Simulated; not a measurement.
C$_{2}$H$_{8}$BN: several calculations on one system

**1. Relaxation**

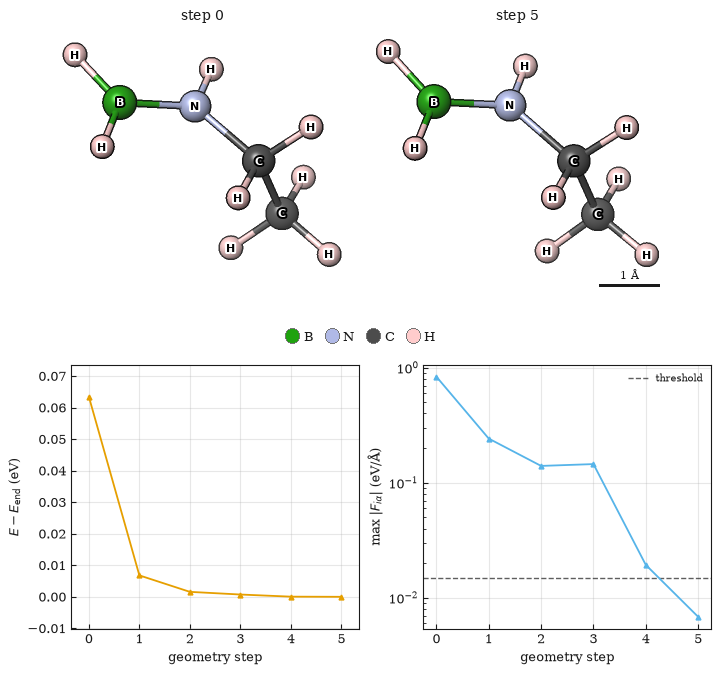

First and last geometry of a relaxation of C2H8BN, with the history of the run. Style: ball-and-stick. Shown from a free direction.

The run was meant to prepare an end point of a later path (torsion) calculation, from a guessed geometry; whether the relaxed structure still is that end point isn't judged here.

These are results of an electronic-structure code, RKS B3LYP/def2-SVP, not measurements.

The input:
```yaml
crystal:
  periodic: [false, false, false]
  atoms:
    - { symbol: B, position_ang: [-1.71087, 1.00813, 0.30765] }
    - { symbol: "N", position_ang: [-0.34972, 0.8087, 0.28988] }
    - { symbol: C, position_ang: [0.36813, -0.42969, 0.49439] }
    - { symbol: C, position_ang: [1.16832, -0.82951, -0.74433] }
    - { symbol: H, position_ang: [-2.12554, 2.08501, 0.10422] }
    - { symbol: H, position_ang: [-2.41798, 0.1001, 0.53018] }
    - { symbol: H, position_ang: [0.28012, 1.57387, 0.09074] }
    - { symbol: H, position_ang: [-0.35959, -1.20728, 0.73154] }
    - { symbol: H, position_ang: [1.05125, -0.3255, 1.34817] }
    - { symbol: H, position_ang: [1.90809, -0.06769, -0.98457] }
    - { symbol: H, position_ang: [1.68488, -1.77006, -0.57104] }
    - { symbol: H, position_ang: [0.50291, -0.94608, -1.59683] }
basis:
  gaussian: { orbitals: def2-SVP }
hamiltonian:
  xc: b3lyp
relax:
  f_tol: 0.015
  max_steps: 40
output:
  orbitals: {}
```

Launched with:
```bash
dft run input.yaml --threads 2 --pin off --max-ram 3072MiB --backend cpu --events-out ev --progress --plain --runs-dir out
```

What do the curves and the structures tell?

It converged. The energy falls by 0.063 eV in 5 geometry steps. The largest force component goes from 0.84 to 0.0068 eV/Å. H5 moves most after the best rigid fit: 0.064 Å. Largest moves by element: H 0.064 Å, C 0.021 Å, B 0.020 Å, N 0.015 Å. Some distances before and after: B1–H5 1.172 → 1.208 Å, B1–N2 1.376 → 1.390 Å, N2–C3 1.446 → 1.456 Å, C3–H8 1.091 → 1.101 Å.

**2. Relaxation**

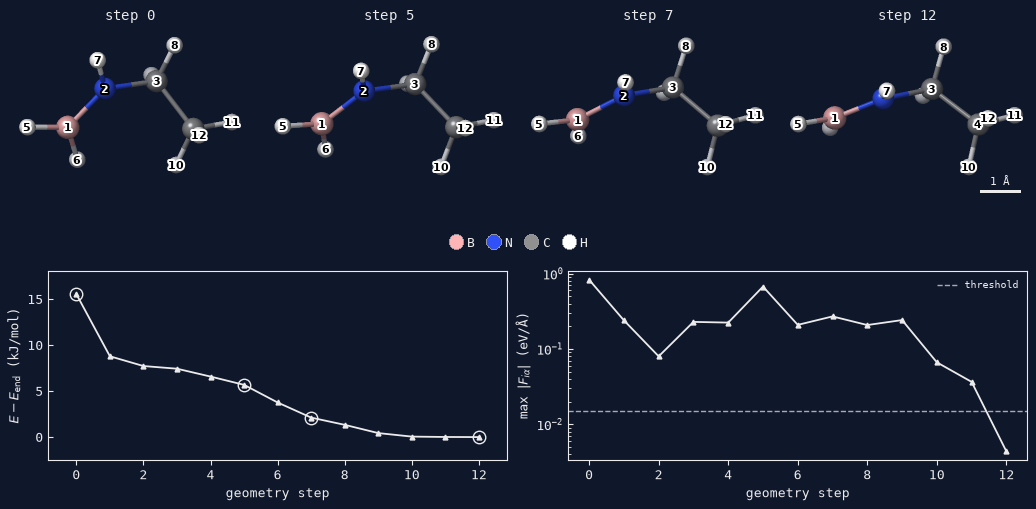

Frames of a relaxation of C₂H₈BN, marked on the history of the run. Style: ball-and-stick. Shown at a tilt.

The run was meant to prepare an end point of a later path (torsion) calculation, from a guessed geometry; whether the relaxed structure still is that end point isn't judged here.

The calculation used RKS B3LYP/def2-SVP.

The input:
```yaml
crystal:
  periodic: [false, false, false]
  atoms:
    - { symbol: B, position_ang: [-1.71087, 1.00813, 0.30765] }
    - { symbol: "N", position_ang: [-0.34972, 0.8087, 0.28988] }
    - { symbol: C, position_ang: [0.36813, -0.42969, 0.49439] }
    - { symbol: C, position_ang: [0.12843, -0.9968, 1.89279] }
    - { symbol: H, position_ang: [-2.12554, 2.08501, 0.10422] }
    - { symbol: H, position_ang: [-2.41798, 0.1001, 0.53018] }
    - { symbol: H, position_ang: [0.28012, 1.57387, 0.09074] }
    - { symbol: H, position_ang: [1.43169, -0.23147, 0.35292] }
    - { symbol: H, position_ang: [0.05305, -1.1688, -0.25454] }
    - { symbol: H, position_ang: [-0.92826, -1.21188, 2.04274] }
    - { symbol: H, position_ang: [0.69068, -1.91734, 2.02684] }
    - { symbol: H, position_ang: [0.44524, -0.27884, 2.64598] }
basis:
  gaussian: { orbitals: def2-SVP }
hamiltonian:
  xc: b3lyp
relax:
  f_tol: 0.015
  max_steps: 40
```

Command:
```bash
dft run input.yaml --threads 2 --pin off --max-ram 3072MiB --backend cpu --events-out ev --progress --plain --runs-dir out
```

Q: What happens along the run?

A: After 12 geometry steps the energy has fallen by 15.6 kJ/mol. The largest force component goes from 0.83 to 0.0044 eV/Å. The atom that moves furthest after the best rigid fit is H6 (1.12 Å). Largest moves by element: H 1.12 Å, B 0.37 Å, C 0.27 Å, N 0.26 Å. Among the contacts that change: B1–H5 1.172 → 1.208 Å, C3–H8 1.091 → 1.106 Å, B1–N2 1.376 → 1.390 Å, C4–H10 1.089 → 1.102 Å. Bond angles that change, for instance: N2–C3–H9 109.7° → 107.6°. Among other motions, groups turn about N2–C3 by about 55°. From step 0 to 5: H6 moves most (0.49 Å), energy −9.87 kJ/mol. From step 5 to 7: H6 moves most (0.38 Å), energy −3.56 kJ/mol. From step 7 to 12: H6 moves most (0.28 Å), energy −2.12 kJ/mol.

```csv
step,"E − E(0), kJ/mol","largest force component, eV/Å"
0,0.00,0.8299
1,-6.76,0.2403
2,-7.82,0.0800
3,-8.12,0.2293
4,-8.97,0.2245
5,-9.87,0.6748
6,-11.79,0.2094
7,-13.44,0.2711
8,-14.22,0.2083
9,-15.12,0.2424
10,-15.50,0.0666
11,-15.54,0.0367
12,-15.56,0.0044
```

**3. Path**

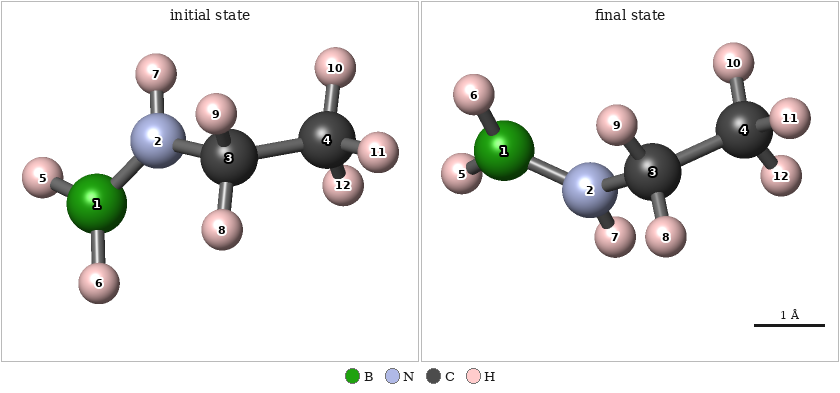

The two relaxed end points of a path for C$_{2}$H$_{8}$BN. Style: ball-and-stick. Shown at a tilt.

Method: RKS B3LYP/def2-SVP.

Input file:
```yaml
crystal:
  periodic: [false, false, false]
  atoms:
    - { symbol: B, position_ang: [-1.723223, 1.022907, 0.312578] }
    - { symbol: "N", position_ang: [-0.347807, 0.82158, 0.297181] }
    - { symbol: C, position_ang: [0.376962, -0.427425, 0.48295] }
    - { symbol: C, position_ang: [1.178601, -0.846842, -0.749131] }
    - { symbol: H, position_ang: [-2.152637, 2.137001, 0.128845] }
    - { symbol: H, position_ang: [-2.45655, 0.082427, 0.511124] }
    - { symbol: H, position_ang: [0.261246, 1.617876, 0.125201] }
    - { symbol: H, position_ang: [-0.359126, -1.204328, 0.740299] }
    - { symbol: H, position_ang: [1.058496, -0.337607, 1.349657] }
    - { symbol: H, position_ang: [1.924023, -0.08075, -1.022506] }
    - { symbol: H, position_ang: [1.722628, -1.786033, -0.55923] }
    - { symbol: H, position_ang: [0.517385, -0.998806, -1.616969] }
basis:
  gaussian: { orbitals: def2-SVP }
hamiltonian:
  xc: b3lyp
neb:
  order_check: false
  images: 5
  f_tol: 0.05
  max_iterations: 60
  initial_path: idpp
  final_atoms:
    - { symbol: B, position_ang: [-1.33012327, 1.38122996, 0.65616562] }
    - { symbol: "N", position_ang: [-0.85953044, 0.35250565, -0.15192724] }
    - { symbol: C, position_ang: [0.06173857, -0.7167266, 0.20630428] }
    - { symbol: C, position_ang: [1.3741546, -0.66628375, -0.57573992] }
    - { symbol: H, position_ang: [-2.08695511, 2.19583679, 0.18379055] }
    - { symbol: H, position_ang: [-0.97430775, 1.43659022, 1.81028956] }
    - { symbol: H, position_ang: [-1.15950766, 0.31681859, -1.12329335] }
    - { symbol: H, position_ang: [-0.42389032, -1.69756382, 0.04536402] }
    - { symbol: H, position_ang: [0.25954808, -0.63689844, 1.28613237] }
    - { symbol: H, position_ang: [1.90897198, 0.27819181, -0.38784131] }
    - { symbol: H, position_ang: [2.03293334, -1.50104971, -0.28720721] }
    - { symbol: H, position_ang: [1.19696599, -0.74265072, -1.66203836] }
```

Command:
```bash
dft run input.yaml --threads 2 --pin off --max-ram 3072MiB --backend cpu --events-out ev --progress --plain --runs-dir out
```

> What barrier does the band find between them, and by what path?

The two ends have the same energy, and the highest point, image 3, lies 8.6 kJ/mol above the start. The motion is a rotation about the N2–C3 bond by about 125°. No bond forms or breaks between the ends. Bond angles that change up to the highest image, for instance: N2–C3–H8 107.6° → 109.6°. The band is converged.

Energies of the converged images:

```csv
image,path (Å),E (kJ/mol)
0,0.00,0.0
1,0.71,2.0
2,1.42,6.2
3,2.13,8.6
4,2.84,6.2
5,3.55,1.9
6,4.25,0.0
```

The geometry at the top of the path:

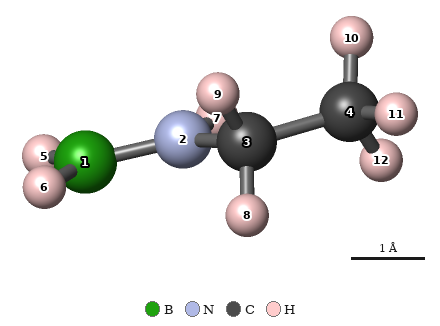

Wall-clock times: B3LYP/def2-SVP relaxation (2 runs, 12 atoms), 12 to 24 s each; B3LYP/def2-SVP path search (12 atoms), 57 s; B3LYP/def2-SVP vibrational analysis, 86 s. They ran on 2 threads of Arm Neoverse V2. Each time covers all that its run computed. The hosts were shared, and the program was a development build.
